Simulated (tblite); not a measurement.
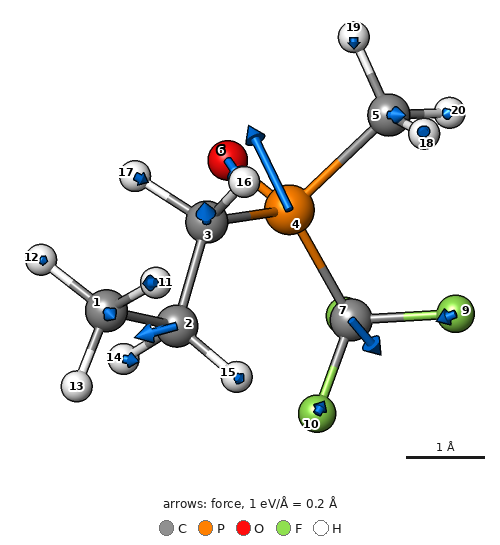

Starting geometry of C₅H₁₀F₃OP with the computed forces as blue arrows. A ball-and-stick model, seen from a free direction.

Theory: GFN2-xTB geometry optimisation, gas phase in tblite. 

Question: Is this structure relaxed? If not, where do the atoms go?

Answer: It isn't relaxed: the largest force vector, on the P atom, is 6.89 eV/Å. The final displacements have little in common with the starting forces (cosine between the two patterns 0.11). The largest moves after the best rigid fit, 1.21 Å, are those of F and H atoms. By element the largest moves are F 1.21 Å, H 1.20 Å, O 0.69 Å, C 0.54 Å, P 0.13 Å. Near-neighbour distances that change, for instance: C–P 1.765 → 1.894 Å, O–P 1.523 → 1.461 Å, C–P 1.776 → 1.834 Å, C–C 1.469 → 1.527 Å. Bond angles that change, for instance: C–P–C 119.7° → 103.2°, C–P–O 104.2° → 115.7°, C–C–P 118.2° → 109.7°. Among other motions, groups turn about C–P by about 60°, C–P by about 50°. Over 152 geometry steps the energy falls by 121.8 kJ/mol. The run took 2 s on 1 thread of Arm Neoverse N1, with other jobs on the host.
